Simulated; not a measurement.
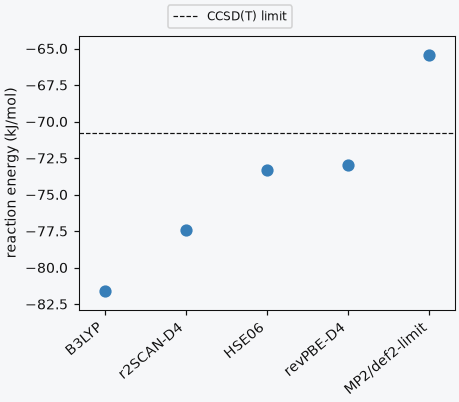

Electronic reaction energy of C₂H₇NZn (C[CH2][Zn][NH2]) + HF (F) → C₂H₅FZn (C[CH2][Zn][F]) + NH₃ (N) (SMILES in brackets) at several levels (functionals in def2-TZVPP unless a basis is named), isolated molecules at PBE0-D4 triple-zeta geometries, minima by their frequencies, no zero-point or thermal terms. The line is frozen-core CCSD(T) at the basis limit (MP2 extrapolated from triple and quadruple zeta, plus CCSD(T) less MP2 in a smaller set). Choice of cores on heavy atoms: Zn/Cu 3s3p. No dispersion term is added to B3LYP and HSE06.

What range do the values span, the line included?

From −81.6 kJ/mol (B3LYP) to −65.4 kJ/mol (MP2/def2-limit).

Give the values.

```csv
level,kJ/mol,less CCSD(T) limit
B3LYP,−81.6,−10.9
r2SCAN-D4,−77.4,−6.7
HSE06,−73.3,−2.5
revPBE-D4,−73.0,−2.2
MP2/def2-limit,−65.4,5.3
CCSD(T) limit,−70.7,0.0
```

Known limits of this run: no scalar relativity up to krypton; one conformer of each flexible molecule.
